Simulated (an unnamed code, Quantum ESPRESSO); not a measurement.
# 1T-SiS2, 1 layer: response to a perpendicular field, part 6 of 6

Wanted: polarisability and gap of 1T-SiS2, 1 layer against a perpendicular field.

Quantum ESPRESSO 7.5; plane-wave DFT, PBEsol, GBRV ultrasoft pseudopotentials; geometry and cross-check by the unnamed code with PAW datasets.

So far. Step 14 (Valence density): The density integrates to 16.000 electrons, as the 16 of the input ask. Step 19 (The same in the unnamed code: field 0.1 V/Å): At 0.1 V/Å the unnamed code's dipole is 0.0239 e Å against 0.0239 from pw.x, under another functional.

## 22. Ground state, with ecutwfc = 50 and ecutrho = 250

How much does a setting matter? One run is repeated with a change.

Level of this step: plane-wave DFT, PBEsol, GBRV ultrasoft pseudopotentials (Quantum ESPRESSO 7.5).

f1.w0.in

```
&control
  prefix = 'f1.w0'
  outdir = './out'
  pseudo_dir = './pseudo'
  calculation = 'scf'
  tprnfor = .true.
  tefield = .true.
  dipfield = .true.
/
&system
  ibrav = 0
  nat = 3
  ntyp = 2
  ecutwfc = 50
  ecutrho = 250
  occupations = 'smearing'
  smearing = 'fd'
  degauss = 0.004
  edir = 3
  emaxpos = 0.97
  eopreg = 0.04
  eamp = 0.00194469
/
&electrons
  conv_thr = 1e-09
  mixing_beta = 0.4
  electron_maxstep = 120
  mixing_mode = 'plain'
/
ATOMIC_SPECIES
  S   32.0600  s_pbesol_v1.4.uspp.F.UPF
  Si  28.0850  si_pbesol_v1.uspp.F.UPF
CELL_PARAMETERS angstrom
  3.29997750941526 0.00000000000000 0.00000000000000
  -1.64998875470763 2.85786435507092 -0.00000000000000
  0.00000000000000 -0.00000000000000 18.78885438200000
ATOMIC_POSITIONS crystal
  S   0.666666666667 0.333333333333 0.429540615347
  Si  -0.000000000000 0.000000000000 0.499999970575
  S   0.333333333333 0.666666666667 0.570459414078
K_POINTS automatic
  12 12 1 0 0 0
```

Started as:

```sh
OMP_NUM_THREADS=1 mpirun -n 2 pw.x -nk 2 -in f1.w0.in > f1.w0.out
```

Output:

```text
[banner, memory and clock lines left out]
Program PWSCF v.7.5 starts
[citation notice left out]

[...]
bravais-lattice index     =            0
     lattice parameter (alat)  =       6.2361  a.u.
     unit-cell volume          =    1195.7751 (a.u.)^3
     number of atoms/cell      =            3
     number of atomic types    =            2
     number of electrons       =        16.00
     number of Kohn-Sham states=           12
     kinetic-energy cutoff     =      50.0000  Ry
     charge density cutoff     =     250.0000  Ry
     scf convergence threshold =      1.0E-09
     mixing beta               =       0.4000
     number of iterations used =            8  plain     mixing
     Exchange-correlation= SLA  PW   PSX  PSC
                           (   1   4  10   8   0   0   0)

[...]
PseudoPot. # 1 for S  read from file:
     ./pseudo/s_pbesol_v1.4.uspp.F.UPF
     Pseudo is Ultrasoft + core correction, Zval =  6.0
     Generated by new atomic code, or converted to UPF format
     Using radial grid of  907 points,  6 beta functions with:
                l(1) =   0
                l(2) =   0
                l(3) =   1
                l(4) =   1
                l(5) =   2
                l(6) =   2
     Q(r) pseudized with  8 coefficients,  rinner =    1.300   1.300   1.300
                                                       1.300   1.300

     PseudoPot. # 2 for Si read from file:
     ./pseudo/si_pbesol_v1.uspp.F.UPF
     Pseudo is Ultrasoft + core correction, Zval =  4.0
     Generated by new atomic code, or converted to UPF format
     Using radial grid of  899 points,  6 beta functions with:
                l(1) =   0
                l(2) =   0
                l(3) =   1
                l(4) =   1
                l(5) =   2
                l(6) =   2
     Q(r) pseudized with  8 coefficients,  rinner =    0.900   0.900   0.900
                                                       0.900   0.900

     atomic species   valence    mass     pseudopotential
     S                 6.00    32.06000     S ( 1.00)
     Si                4.00    28.08500     Si( 1.00)

     No symmetry found

[...]
number of k points=    74  Fermi-Dirac smearing, width (Ry)=  0.0040
[...]
Dense  grid:    80003 G-vectors     FFT dimensions: (  32,  32, 180)

     Smooth grid:    56961 G-vectors     FFT dimensions: (  30,  30, 160)

     Initial potential from superposition of free atoms

     starting charge      15.9993, renormalised to      16.0000

     negative rho (up, down):  7.017E-05 0.000E+00

     Adding external electric field

     Computed dipole along edir(3) :
        Dipole                0.0000 Ry au,          0.0000 Debye
        Dipole field          0.0000 Ry au,

        E field amplitude [Ha a.u.]:  1.9447E-03
        Potential amp.        0.1326 Ry
        Total length         34.0856 bohr

     Starting wfcs are   12 randomized atomic wfcs

     Self-consistent Calculation

     iteration #  1     ecut=    50.00 Ry     beta= 0.40
     Davidson diagonalization with overlap
     ethr =  1.00E-02,  avg # of iterations =  4.0

     Threshold (ethr) on eigenvalues was too large:
     Diagonalizing with lowered threshold

     Davidson diagonalization with overlap
     ethr =  4.22E-04,  avg # of iterations =  4.7

     negative rho (up, down):  5.885E-05 0.000E+00

     Adding external electric field

     Computed dipole along edir(3) :
        Dipole                0.1059 Ry au,          0.2692 Debye
        Dipole field          0.0011 Ry au,

        E field amplitude [Ha a.u.]:  1.9447E-03
        Potential amp.        0.0567 Ry
        Total length         34.0856 bohr

     total energy              =     -57.71643799 Ry
     estimated scf accuracy    <       0.06921164 Ry

     iteration #  2     ecut=    50.00 Ry     beta= 0.40
[...]
negative rho (up, down):  6.082E-05 0.000E+00

[...]
Dipole               -0.0600 Ry au,         -0.1525 Debye
[...]
E field amplitude [Ha a.u.]:  1.9447E-03
[...]
total energy              =     -57.71633304 Ry
     estimated scf accuracy    <       0.02192028 Ry

     iteration #  3     ecut=    50.00 Ry     beta= 0.40
[...]
negative rho (up, down):  6.339E-05 0.000E+00

[...]
Dipole                0.0561 Ry au,          0.1425 Debye
[...]
E field amplitude [Ha a.u.]:  1.9447E-03
[...]
total energy              =     -57.71800322 Ry
     estimated scf accuracy    <       0.02894751 Ry

     iteration #  4     ecut=    50.00 Ry     beta= 0.40
[...]
negative rho (up, down):  6.645E-05 0.000E+00

[...]
Dipole                0.0507 Ry au,          0.1288 Debye
[...]
E field amplitude [Ha a.u.]:  1.9447E-03
[...]
total energy              =     -57.72150662 Ry
     estimated scf accuracy    <       0.00109287 Ry

     iteration #  5     ecut=    50.00 Ry     beta= 0.40
[...]
c_bands:  1 eigenvalues not converged
     c_bands:  1 eigenvalues not converged
     c_bands:  1 eigenvalues not converged
     c_bands:  1 eigenvalues not converged
[...]
negative rho (up, down):  6.933E-05 0.000E+00

[...]
Dipole                0.0424 Ry au,          0.1077 Debye
[...]
E field amplitude [Ha a.u.]:  1.9447E-03
[...]
total energy              =     -57.72169180 Ry
     estimated scf accuracy    <       0.00030445 Ry

     iteration #  6     ecut=    50.00 Ry     beta= 0.40
[...]
negative rho (up, down):  7.031E-05 0.000E+00

[...]
Dipole                0.0457 Ry au,          0.1161 Debye
[...]
E field amplitude [Ha a.u.]:  1.9447E-03
[...]
total energy              =     -57.72174763 Ry
     estimated scf accuracy    <       0.00002507 Ry

[...]
iteration # 10     ecut=    50.00 Ry     beta= 0.40
[...]
negative rho (up, down):  7.177E-05 0.000E+00

[...]
Dipole                0.0452 Ry au,          0.1148 Debye
[...]
E field amplitude [Ha a.u.]:  1.9447E-03
[...]
total energy              =     -57.72176378 Ry
     estimated scf accuracy    <       0.00000002 Ry

     iteration # 11     ecut=    50.00 Ry     beta= 0.40
[...]
negative rho (up, down):  7.184E-05 0.000E+00

[...]
Dipole                0.0451 Ry au,          0.1147 Debye
[...]
E field amplitude [Ha a.u.]:  1.9447E-03
[...]
total energy              =     -57.72176378 Ry
     estimated scf accuracy    <          3.3E-09 Ry

     iteration # 12     ecut=    50.00 Ry     beta= 0.40
[...]
negative rho (up, down):  7.188E-05 0.000E+00

[...]
Dipole                0.0451 Ry au,          0.1148 Debye
[...]
E field amplitude [Ha a.u.]:  1.9447E-03
[...]
total energy              =     -57.72176379 Ry
     estimated scf accuracy    <          8.0E-09 Ry

     iteration # 13     ecut=    50.00 Ry     beta= 0.40
[...]
negative rho (up, down):  7.194E-05 0.000E+00

[...]
Dipole                0.0452 Ry au,          0.1148 Debye
[...]
E field amplitude [Ha a.u.]:  1.9447E-03
[...]
End of self-consistent calculation

          k = 0.0000 0.0000 0.0000 (  7021 PWs)   bands (ev):

   -17.8226 -15.2170  -8.0331  -3.7370  -3.0558  -3.0558  -2.9899  -2.9899
     1.1740   1.8152   2.5358   2.5358

          k = 0.0000 0.0962 0.0000 (  7056 PWs)   bands (ev):

   -17.7195 -15.1446  -7.9848  -4.1343  -3.6621  -3.5957  -3.2037  -2.6709
     1.4718   2.2137   2.6628   2.7388

[...]
the Fermi energy is    -1.9323 ev

!    total energy              =     -57.72176379 Ry
     estimated scf accuracy    <          2.1E-11 Ry
     smearing contrib. (-TS)   =      -0.00000004 Ry
     internal energy E=F+TS    =     -57.72176375 Ry

     The total energy is F=E-TS. E is the sum of the following terms:
     one-electron contribution =    -322.37568006 Ry
     hartree contribution      =     164.32051673 Ry
     xc contribution           =     -21.10086435 Ry
     ewald contribution        =     121.43441815 Ry
     electric field correction =      -0.00015421 Ry

     convergence has been achieved in  13 iterations

     negative rho (up, down):  7.194E-05 0.000E+00

     Forces acting on atoms (cartesian axes, Ry/au):

     atom    1 type  1   force =     0.00000008    0.00000003    0.00614894
     atom    2 type  2   force =    -0.00000002   -0.00000003    0.00114496
     atom    3 type  1   force =    -0.00000006    0.00000001   -0.00729390

     Total force =     0.009608     Total SCF correction =     0.000009

[...]
```

Beside the run it was changed from:

| quantity | this run | unchanged run | difference |
| --- | --- | --- | --- |
| dipole along the normal (e·Å) | 0.02390 | 0.02392 | -2.1e-5 |
| free energy (eV) | -785.3446 | -785.3439 | -6.8e-4 |
| SCF iterations | 13 | 8 |  |

The free energy moves by -0.23 meV an atom.

This run starts from superposed atoms, the unchanged one from a saved density, so their iteration counts don't compare.

The physical values in this table move by up to 0.087 %.

## 23. SCF with pw.x, with mixing_beta = 1.0 and mixing_ndim = 1

Another try, with an input changed as a hurried user might.

f1.bad.in

```
&control
  prefix = 'f1.bad'
  outdir = './out'
  pseudo_dir = './pseudo'
  calculation = 'scf'
  tprnfor = .true.
  tefield = .true.
  dipfield = .true.
/
&system
  ibrav = 0
  nat = 3
  ntyp = 2
  ecutwfc = 40
  ecutrho = 200
  occupations = 'smearing'
  smearing = 'fd'
  degauss = 0.004
  edir = 3
  emaxpos = 0.97
  eopreg = 0.04
  eamp = 0.00194469
/
&electrons
  conv_thr = 1e-09
  mixing_beta = 1.0
  electron_maxstep = 75
  mixing_mode = 'plain'
  mixing_ndim = 1
/
ATOMIC_SPECIES
  S   32.0600  s_pbesol_v1.4.uspp.F.UPF
  Si  28.0850  si_pbesol_v1.uspp.F.UPF
CELL_PARAMETERS angstrom
  3.29997750941526 0.00000000000000 0.00000000000000
  -1.64998875470763 2.85786435507092 -0.00000000000000
  0.00000000000000 -0.00000000000000 18.78885438200000
ATOMIC_POSITIONS crystal
  S   0.666666666667 0.333333333333 0.429540615347
  Si  -0.000000000000 0.000000000000 0.499999970575
  S   0.333333333333 0.666666666667 0.570459414078
K_POINTS automatic
  12 12 1 0 0 0
```

Started as:

```sh
OMP_NUM_THREADS=1 mpirun -n 2 pw.x -nk 2 -in f1.bad.in > f1.bad.out
```

Output:

```text
[banner, memory and clock lines left out]
Program PWSCF v.7.5 starts

          URL

     Presently no symmetry can be used with electric field

     G-vector sticks info

     bravais-lattice index     =            0
     lattice parameter (alat)  =       6.2361  a.u.
     unit-cell volume          =    1195.7751 (a.u.)^3
     number of atoms/cell      =            3
     number of atomic types    =            2
     number of electrons       =        16.00
     number of Kohn-Sham states=           12
     kinetic-energy cutoff     =      40.0000  Ry
     charge density cutoff     =     200.0000  Ry
     scf convergence threshold =      1.0E-09
     mixing beta               =       1.0000
     number of iterations used =            1  plain     mixing
     Exchange-correlation= SLA  PW   PSX  PSC
                           (   1   4  10   8   0   0   0)

     celldm(1)=   6.236054  celldm(2)=   0.000000  celldm(3)=   0.000000
     celldm(4)=   0.000000  celldm(5)=   0.000000  celldm(6)=   0.000000

     crystal axes: (cart. coord. in units of alat)
               a(1) = (   1.000000   0.000000   0.000000 )
               a(2) = (  -0.500000   0.866025  -0.000000 )
               a(3) = (   0.000000  -0.000000   5.693631 )

     reciprocal axes: (cart. coord. in units 2 pi/alat)
               b(1) = (  1.000000  0.577350  0.000000 )
               b(2) = ( -0.000000  1.154701  0.000000 )
               b(3) = ( -0.000000  0.000000  0.175635 )

     PseudoPot. # 1 for S  read from file:
     ./pseudo/s_pbesol_v1.4.uspp.F.UPF
     Pseudo is Ultrasoft + core correction, Zval =  6.0
     Generated by new atomic code, or converted to UPF format
     Using radial grid of  907 points,  6 beta functions with:
                l(1) =   0
                l(2) =   0
                l(3) =   1
                l(4) =   1
                l(5) =   2
                l(6) =   2
     Q(r) pseudized with  8 coefficients,  rinner =    1.300   1.300   1.300
                                                       1.300   1.300

     PseudoPot. # 2 for Si read from file:
     ./pseudo/si_pbesol_v1.uspp.F.UPF
     Pseudo is Ultrasoft + core correction, Zval =  4.0
     Generated by new atomic code, or converted to UPF format
     Using radial grid of  899 points,  6 beta functions with:
                l(1) =   0
                l(2) =   0
                l(3) =   1
                l(4) =   1
                l(5) =   2
                l(6) =   2
     Q(r) pseudized with  8 coefficients,  rinner =    0.900   0.900   0.900
                                                       0.900   0.900

     atomic species   valence    mass     pseudopotential
     S                 6.00    32.06000     S ( 1.00)
     Si                4.00    28.08500     Si( 1.00)

     No symmetry found

   Cartesian axes

[...]
estimated scf accuracy    <      36.03287752 Ry

     iteration # 13     ecut=    40.00 Ry     beta= 1.00
     Davidson diagonalization with overlap
     c_bands:  4 eigenvalues not converged
     ethr =  2.41E-04,  avg # of iterations = 26.1

     negative rho (up, down):  4.968E-04 0.000E+00

     Adding external electric field

     Computed dipole along edir(3) :
        Dipole               18.1785 Ry au,         46.2053 Debye
        Dipole field          0.1910 Ry au,

        E field amplitude [Ha a.u.]:  1.9447E-03
        Potential amp.      -12.8907 Ry
        Total length         34.0856 bohr

     total energy              =      13.41384379 Ry
     estimated scf accuracy    <     441.09359948 Ry

     iteration # 14     ecut=    40.00 Ry     beta= 1.00
     Davidson diagonalization with overlap
     c_bands:  1 eigenvalues not converged
     c_bands:  3 eigenvalues not converged
     c_bands:  3 eigenvalues not converged
     c_bands:  5 eigenvalues not converged
     c_bands:  1 eigenvalues not converged
     c_bands:  1 eigenvalues not converged
     c_bands:  1 eigenvalues not converged
     c_bands:  1 eigenvalues not converged
     c_bands:  5 eigenvalues not converged
     c_bands:  5 eigenvalues not converged
     ethr =  2.41E-04,  avg # of iterations = 45.8

     negative rho (up, down):  1.202E-06 0.000E+00

     Adding external electric field

     Computed dipole along edir(3) :
        Dipole               12.0646 Ry au,         30.6652 Debye
        Dipole field          0.1268 Ry au,

        E field amplitude [Ha a.u.]:  1.9447E-03
        Potential amp.       -8.5106 Ry
        Total length         34.0856 bohr

     total energy              =      61.99222706 Ry
     estimated scf accuracy    <     596.34928908 Ry

     iteration # 15     ecut=    40.00 Ry     beta= 1.00
     Davidson diagonalization with overlap
     c_bands:  2 eigenvalues not converged
     c_bands:  5 eigenvalues not converged
     c_bands:  2 eigenvalues not converged
     c_bands:  1 eigenvalues not converged
     c_bands:  2 eigenvalues not converged
     c_bands:  3 eigenvalues not converged
     c_bands:  2 eigenvalues not converged
     c_bands:  2 eigenvalues not converged
     c_bands:  5 eigenvalues not converged
     c_bands:  4 eigenvalues not converged
     c_bands:  4 eigenvalues not converged
     c_bands:  2 eigenvalues not converged
     c_bands:  5 eigenvalues not converged
     ethr =  2.41E-04,  avg # of iterations = 68.7

     negative rho (up, down):  2.066E-03 0.000E+00

     Adding external electric field

     Computed dipole along edir(3) :
        Dipole              -51.6826 Ry au,       -131.3642 Debye
        Dipole field         -0.5431 Ry au,

        E field amplitude [Ha a.u.]:  1.9447E-03
        Potential amp.       37.1585 Ry
        Total length         34.0856 bohr

     total energy              =     -69.72945240 Ry
     estimated scf accuracy    <     233.42944698 Ry

     iteration # 16     ecut=    40.00 Ry     beta= 1.00
     Davidson diagonalization with overlap
     c_bands:  5 eigenvalues not converged
     c_bands:  2 eigenvalues not converged
     c_bands:  1 eigenvalues not converged
     c_bands:  1 eigenvalues not converged
[MPI's abort notice left out]

[date or host left out]
"abort". This may have caused other processes in the application to be
terminated by signals sent by prterun (as reported here).
```

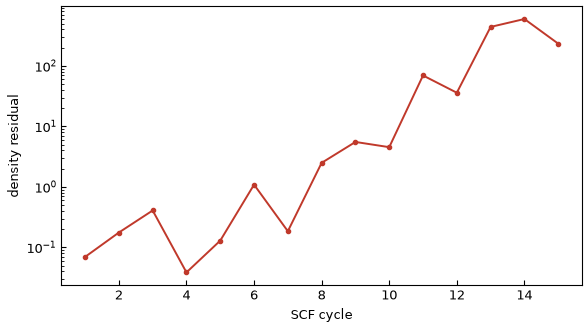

Residual by cycle in this run.

The run ended with an error.

After 15 cycles the residual stands at 233, against 2.5 at cycle 8 and a least value of 0.039.

The fault put into the input: mixing far too strong (electrons.mixing_beta = 1.0 and electrons.mixing_ndim = 1).

The message is a late symptom: the SCF loop had diverged, with an estimated accuracy of 233 Ry in its last cycle.

## 24. A check by hand

α = Δp/E = (0.02392 − (0.00000)) e Å / 0.1 V/Å = 0.2392 e Å²/V; times e/(4πε₀) = 14.40 V Å this is 3.445 Å³. With A = 9.431 Å², 4πα/A = 4.590 Å.

## 25. Summary of results

| Item | Value |
| --- | --- |
| polarisability along the normal, a cell | 3.44 Å³ |
| sheet polarisability 4πα/A | 4.59 Å |
| dipole without a field | 0 e·Å |
| Kohn-Sham ionisation potential, upper face | 6.48 eV |
| gap along the path at 0 V/Å | 1.31 eV |
| gap along the path at 0.2 V/Å | 1.31 eV |
| gap along the path at -0.2 V/Å | 1.31 eV |

The sheet answers a field with a polarisability of 3.44 Å³ a cell, or 4πα/A = 4.59 Å (PBEsol, GBRV ultrasoft). In pw.x the dipole follows the field linearly over the range tried. A perfect conductor 4.59 Å thick would screen alike; the outer atoms lie 2.65 Å apart. At 0.1 V/Å the sheet takes 0.459 eV off the potential drop. At 0.2 V/Å the gap along the path is unchanged within 0.01 eV. Quantum ESPRESSO and the unnamed code give 3.445 and 3.435 Å³ for the polarisability (pw.x from 0 and 0.1 V/Å, the unnamed code from ±0.1 V/Å, under PBE), which agree. The ions stay at their zero-field places, so this is the electrons' response alone. Semilocal gaps are too small, and in strong fields empty levels can belong to the vacuum.

[Logs are printed without paths, hosts, clocks, repeated set-up lines and the standing remarks that a program may print on its own settings, such as how far it seeks lower states.]

[Hosts, paths, dates, database ids (printed as entryN), source tags and the programs' standing remarks are cut or masked in the printed files.]

[Maps of the electrostatic potential energy from the unnamed code leave out the sawtooth potential of an applied field or a dipole correction, so their vacuum need not be flat; planar profiles and work functions include it.]
